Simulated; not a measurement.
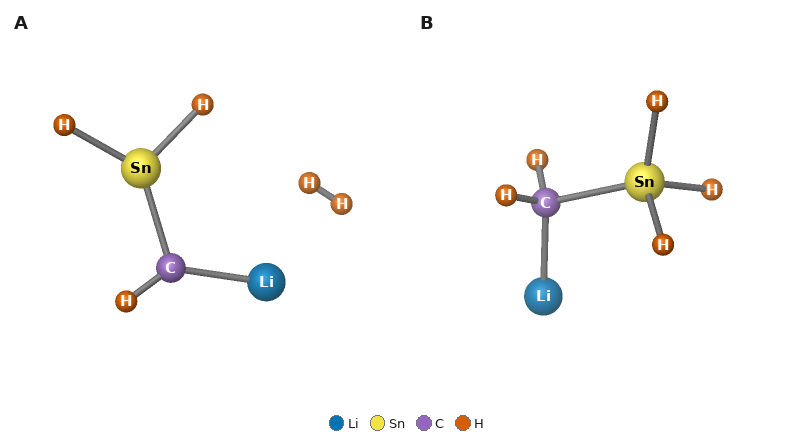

2 stationary structures of one formula. Geometries: PBE0-D4/def2-TZVP. Electronic energies: r2SCAN-D4/def2-TZVPP, without zero-point energy. No frequency run is at hand to confirm each as a minimum. Each is one conformer, not always the lowest.

Question: Rank them by energy, lowest first.

Answer: B is lowest (Cs); A lies 190.6 kJ/mol above it.

Give E(B) − E(A) in kJ/mol at these levels too: RHF-CCSD(T) (frozen core)/def2-TZVPP; PBE0-D4/def2-TZVPP; PBE-D4/def2-TZVPP; PBE0-D4/def2-TZVP; B3LYP-D4/def2-TZVPP; ωB97M-V/def2-TZVPP; r2SCAN-D4/def2-TZVPP.

```tsv
level	E(B) − E(A) (kJ/mol)
RHF-CCSD(T) (frozen core)/def2-TZVPP	−183.7
PBE0-D4/def2-TZVPP	−201.8
PBE-D4/def2-TZVPP	−177.2
PBE0-D4/def2-TZVP	−203.7
B3LYP-D4/def2-TZVPP	−184.0
ωB97M-V/def2-TZVPP	−208.1
r2SCAN-D4/def2-TZVPP	−190.6
```

Timing: 14 timed runs behind this (inputs of 8 atoms) took 2 to 55 s of wall time each (median 4.1 s), on 2 threads of Arm Neoverse V1. The hosts were shared with other jobs. The program was a development build.
